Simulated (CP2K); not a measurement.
**CH4AlGeI (SMILES [I][Al]1[CH2][GeH2]1): AM1**

Aim: the vertical electron affinity of CH4AlGeI at AM1, from 2 runs. 

The results are computed with CP2K 2026.2.

3 further runs of the same task are left out: 1 that didn't finish, 2 set aside as unsound or not needed.

## (1) The structure to begin with

CH4AlGeI has 8 atoms, charge 0, and is taken as a singlet. SMILES: `[I][Al]1[CH2][GeH2]1`. Geometry: a rough force-field guess.

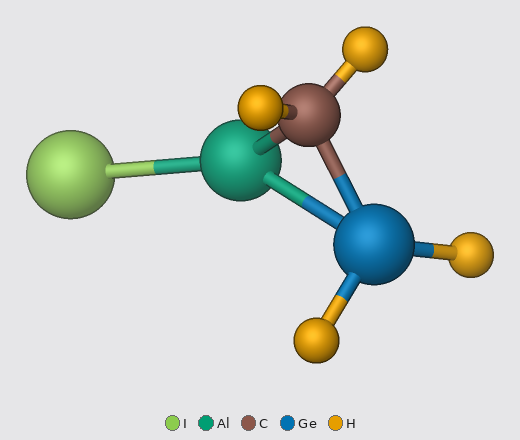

The structure, seen from a chosen angle (iodine green, aluminium teal, carbon brown, germanium blue, hydrogen amber).

## (2) Energy and forces at AM1

The input, run.inp:

```
&GLOBAL
  PROJECT_NAME run
  RUN_TYPE ENERGY_FORCE
  PRINT_LEVEL MEDIUM
&END

&FORCE_EVAL
  METHOD QS
  &DFT
    ! Quickstep
    &QS
      METHOD AM1
      EPS_DEFAULT 1.0E-10
      &SE
        &COULOMB
          CUTOFF [angstrom] 50
          RC_RANGE [angstrom] 0
        &END
        &EXCHANGE
          CUTOFF [angstrom] 50
          RC_RANGE [angstrom] 0
        &END
      &END
    &END
    ! no periodic images
    &POISSON
      PERIODIC NONE
      POISSON_SOLVER ANALYTIC
    &END
    ! SCF settings
    &SCF
      SCF_GUESS ATOMIC
      EPS_SCF 1.0E-06
      MAX_SCF 150
      ADDED_MOS 2
      &DIAGONALIZATION
        ALGORITHM STANDARD
      &END
      &MIXING
        METHOD DIRECT_P_MIXING
        ALPHA 0.4
      &END
    &END
    ! extra output
    &PRINT
      &MOMENTS
        PERIODIC F
        REFERENCE COM
        MAX_MOMENT 1
      &END
      &MO ON
        ENERGIES T
        OCCUPATION_NUMBERS T
        NDIGITS 6
        &EACH
          QS_SCF 0
        &END
        ADD_LAST NUMERIC
      &END
      &HIRSHFELD OFF
      &END
    &END
  &END
  &SUBSYS
    ! box in angstrom
    &CELL
      ABC 16.6 16.3 15.6
      PERIODIC NONE
    &END
    &COORD
      I     -2.893900     2.052000     1.186000
      Al    -0.885100     0.983400     0.082100
      C      0.903200     0.345800     0.333300
      Ge     0.268300    -1.121100    -0.675500
      H      1.194000     0.060100     1.372700
      H      1.718500     0.913500    -0.212400
      H      0.308700    -1.048700    -2.213300
      H     -0.521600    -2.242100     0.071300
    &END
    &TOPOLOGY
      &CENTER_COORDINATES
      &END
    &END
  &END
  ! extra output
  &PRINT
    &FORCES ON
    &END
  &END
&END
```

Command:

```console
OMP_NUM_THREADS=1 cp2k.psmp run.inp > run.out
```

The program printed:

```text
CP2K| version string:                                       CP2K version 2026.2
[...]
 GLOBAL| Method name                                                        CP2K
[...]
 GLOBAL| Run type                                                   ENERGY_FORCE
[...]
                             - Atoms:                                          8
[...]
                             - Spherical basis functions:                     20
[...]
 Number of electrons:                                                         22
[...]
     1 P_Mix/Diag. 0.40E+00    0.0     1.09603305       -20.6299293404 -2.06E+01
[...]
    40 DIIS/Diag.  0.48E-06    0.0     0.00000092       -24.2844096438  8.24E-13
  *** SCF run converged in    40 steps ***
  Core-core repulsion energy [eV]:                            891.05018745183020
  Core Hamiltonian energy [eV]:                             -1047.97746762316046
  Two-electron integral energy [eV]:                        -1007.77022475280148
  Electronic energy [eV]:                                   -1551.86257999956115
  Total energy [eV]:                                         -660.81239254773095
  Atomic reference energy [eV]:                               663.27762126164646
  Heat of formation [kcal/mol]:                                56.84952917799540
[...]
 SE_DIPOLE| Moment [Debye]          0.97371622      -3.05755918      -0.20196569
 SE_DIPOLE| Derivative [a.u.]       0.00000000       0.00000000       0.00000000
 ENERGY| Total FORCE_EVAL ( QS ) energy [hartree]            -24.284409643818300
 FORCES| Atomic forces [hartree/bohr]
 FORCES|   Atom     x               y               z               |f|
 FORCES|      1  3.40760076E-02 -1.72951285E-02 -2.24882240E-02   4.43397788E-02
 FORCES|      2  3.04382083E-02 -1.79912956E-02  3.16787308E-02   4.74732896E-02
 FORCES|      3 -1.67155817E-02  5.62865054E-02  1.02666748E-02   5.96069288E-02
 FORCES|      4 -4.86396732E-02 -1.13143473E-02 -1.89569115E-02   5.34153232E-02
 FORCES|      5 -2.99908293E-03  6.57520296E-03 -8.67677182E-03   1.12922169E-02
 FORCES|      6 -1.37252022E-02 -8.81229117E-03  1.19115321E-02   2.01970851E-02
 FORCES|      7  8.57164161E-03 -4.37705375E-03 -3.15356552E-03   1.01280114E-02
 FORCES|      8  8.99368237E-03 -3.07159203E-03 -5.81464799E-04   9.52150731E-03
 FORCES| Sum    -7.63278329E-17  1.04083409E-16 -3.19189120E-16
 FORCES| Total atomic force                                       3.44297819E-16
[...]
```

Run time: 0.94 s. Hardware: 1 thread of Intel Xeon Platinum 8488C (Sapphire Rapids), shared host; peak memory 0.18 GiB.

## (3) The doublet anion at the same level

The input, mol.inp:

```
&FORCE_EVAL
    METHOD Quickstep
    &DFT
        CHARGE -1
        MULTIPLICITY 2
        UKS T
        &QS
            METHOD AM1
            EPS_DEFAULT 1.0E-10
            &SE
                &COULOMB
                    CUTOFF [angstrom] 50
                    RC_RANGE [angstrom] 0
                &END COULOMB
                &EXCHANGE
                    CUTOFF [angstrom] 50
                    RC_RANGE [angstrom] 0
                &END EXCHANGE
            &END SE
        &END QS
        ! no periodic images
        &POISSON
            PERIODIC NONE
            POISSON_SOLVER ANALYTIC
        &END POISSON
        &SCF
            SCF_GUESS ATOMIC
            EPS_SCF 1.0E-06
            MAX_SCF 30
            &OT ON
                MINIMIZER DIIS
                PRECONDITIONER FULL_ALL
            &END OT
            &OUTER_SCF
                EPS_SCF 1.0E-06
                MAX_SCF 8
            &END OUTER_SCF
        &END SCF
        &PRINT
            &MOMENTS
                PERIODIC F
                REFERENCE COM
                MAX_MOMENT 1
            &END MOMENTS
            &MO_CUBES
                NLUMO 5
                NHOMO -1
                WRITE_CUBE F
            &END MO_CUBES
            &HIRSHFELD OFF
            &END HIRSHFELD
        &END PRINT
    &END DFT
    &SUBSYS
        ! box in angstrom
        &CELL
            ABC [angstrom] 16.6 16.3 15.6
            PERIODIC NONE
        &END CELL
        &COORD
            I     -2.893900     2.052000     1.186000
            Al    -0.885100     0.983400     0.082100
            C      0.903200     0.345800     0.333300
            Ge     0.268300    -1.121100    -0.675500
            H      1.194000     0.060100     1.372700
            H      1.718500     0.913500    -0.212400
            H      0.308700    -1.048700    -2.213300
            H     -0.521600    -2.242100     0.071300
        &END COORD
        &TOPOLOGY
            &CENTER_COORDINATES
            &END CENTER_COORDINATES
        &END TOPOLOGY
    &END SUBSYS
    ! extra output
    &PRINT
        &FORCES ON
        &END FORCES
    &END PRINT
&END FORCE_EVAL
&GLOBAL
    PROJECT_NAME mol
    RUN_TYPE ENERGY_FORCE
    PRINT_LEVEL MEDIUM
&END GLOBAL
```

Command:

```console
OMP_NUM_THREADS=1 cp2k.psmp mol.inp > mol.out
```

The program printed:

```text
CP2K| version string:                                       CP2K version 2026.2
[...]
 GLOBAL| Method name                                                        CP2K
[...]
 GLOBAL| Run type                                                   ENERGY_FORCE
[...]
                             - Atoms:                                          8
[...]
                             - Spherical basis functions:                     20
[...]
 Number of electrons:                                                         12
[...]
     1 OT DIIS     0.15E+00    0.0     0.24662383       -20.9075548439 -2.09E+01
[...]
    14 OT DIIS     0.15E+00    0.0     0.00000052       -24.4028168101 -4.44E-10
  *** SCF run converged in    14 steps ***
  Core-core repulsion energy [eV]:                            891.05018745183020
  Core Hamiltonian energy [eV]:                             -1083.75335886488438
  Two-electron integral energy [eV]:                         -942.66248797392223
  Electronic energy [eV]:                                   -1555.08460285184537
  Total energy [eV]:                                         -664.03441540001518
  Atomic reference energy [eV]:                               663.27762126164646
  Heat of formation [kcal/mol]:                               -17.45208880948017
[...]
 SE_DIPOLE| Moment [Debye]          3.41219182      -3.87770469      -2.93438907
 SE_DIPOLE| Derivative [a.u.]       0.00000000       0.00000000       0.00000000
 *** WARNING in qs_scf_post_se.F:140 :: Printing of MO cube files not ***
 *** implemented for Semi-Empirical method.                           ***
 ENERGY| Total FORCE_EVAL ( QS ) energy [hartree]            -24.402816810110739
 FORCES| Atomic forces [hartree/bohr]
 FORCES|   Atom     x               y               z               |f|
 FORCES|      1  2.11192593E-02 -1.33018608E-02 -9.68962646E-03   2.67740822E-02
 FORCES|      2  3.26178749E-02  7.71077811E-04  1.55594694E-02   3.61471633E-02
 FORCES|      3 -2.35436450E-02  5.46094387E-02  1.56952587E-02   6.15047572E-02
 FORCES|      4 -2.40166687E-02 -3.48040142E-02 -1.90428005E-02   4.63761580E-02
 FORCES|      5 -1.01122050E-03  3.54717568E-03 -1.11173412E-02   1.17132530E-02
 FORCES|      6 -1.50560114E-02 -1.05713724E-02  1.11710459E-02   2.15227707E-02
 FORCES|      7  3.71957243E-03 -1.62596920E-03 -5.83178814E-04   4.10110868E-03
 FORCES|      8  6.17083887E-03  1.37552435E-03 -1.99282708E-03   6.62892747E-03
 FORCES| Sum    -1.11022302E-16  2.84494650E-16 -1.94289029E-16
 FORCES| Total atomic force                                       3.61954948E-16
[...]
```

Run time: 1.5 s. Hardware: 1 thread of Intel Xeon Platinum 8488C (Sapphire Rapids), shared host; peak memory 0.19 GiB.

## (4) Outcome

Level: AM1.

| quantity | value |
| --- | --- |
| singlet CH4AlGeI: total energy | -24.28441 Eh |
| singlet CH4AlGeI: dipole moment | 3.22 D |
| singlet CH4AlGeI: HOMO energy | -8.12 eV |
| singlet CH4AlGeI: LUMO energy | -2.79 eV |
| singlet CH4AlGeI: HOMO–LUMO gap | 5.33 eV |
| singlet CH4AlGeI: heat of formation at this unrelaxed shape | 56.8 kcal/mol |
| singlet CH4AlGeI: largest force on an atom | 3.065 eV/Å |
| doublet anion: total energy | -24.40282 Eh |
| doublet anion: heat of formation at this unrelaxed shape | -17.5 kcal/mol |
| doublet anion: largest force on an atom | 3.163 eV/Å |
| vertical electron affinity (to the doublet anion) | 3.222 eV |

What this shows: At fixed nuclei the extra electron is bound by 3.22 eV (74 kcal/mol). The largest force (singlet CH4AlGeI) is 3.07 eV/Å: the shape isn't a stationary point for this species at this level. A minimal valence basis can't be trusted even for the sign of an electron affinity.
